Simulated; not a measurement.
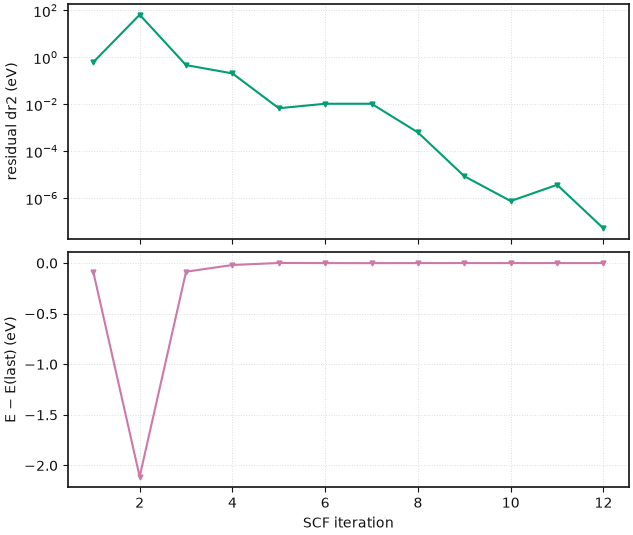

The plot shows the SCF iterations of a calculation: density residual dr2, Harris–Foulkes energy less its last value. The starting density is a sum of atomic densities corrected by a trained network.

YbTl$_{3}$ (4 atoms in the cell), run with an electronic-structure code.

```
crystal:
  lattice:
    - [4.7624209967, 0.0, 0.0]
    - [0.0, 4.7624209967, 0.0]
    - [0.0, 0.0, 4.7624209967]
  atoms:
    - { symbol: Yb, position: [0.0, 0.0, 0.0] }
    - { symbol: Tl, position: [0.0, 0.5, 0.5] }
    - { symbol: Tl, position: [0.5, 0.5, 0.0] }
    - { symbol: Tl, position: [0.5, 0.0, 0.5] }
basis:
  ecutwfc: 500
  precision: f64
kpoints:
  mp_grid: { grid: [10, 10, 10] }
hamiltonian:
  xc: r2scan
scf:
  occupations: { method: gaussian, width: 0.1 }
  eigensolver: { kind: davidson }
output:
  forces: true
  eigenvalues: true
  stress: true
```

Command:
```bash
dft run input.yaml --threads 4 --pin off --max-ram 10240MiB --backend cpu --events-out ev --progress --plain --runs-dir out
```

How did this run end?

Answer. The run converged; it took 12 iterations. The residual falls unevenly and jumps up by a factor of two or more twice on the way down, most sharply at step 2 (by a factor of about 100).

Read the residual at the first and at the last step drawn.

Answer. It starts near 0.6 and ends near 5 × 10⁻⁸ eV.

The run behind this (4 atoms in its input) needed 13 s (wall time) on 4 threads of Arm Neoverse V2, with a peak memory of 0.75 GiB. The host was shared with other jobs. The program was a development build.
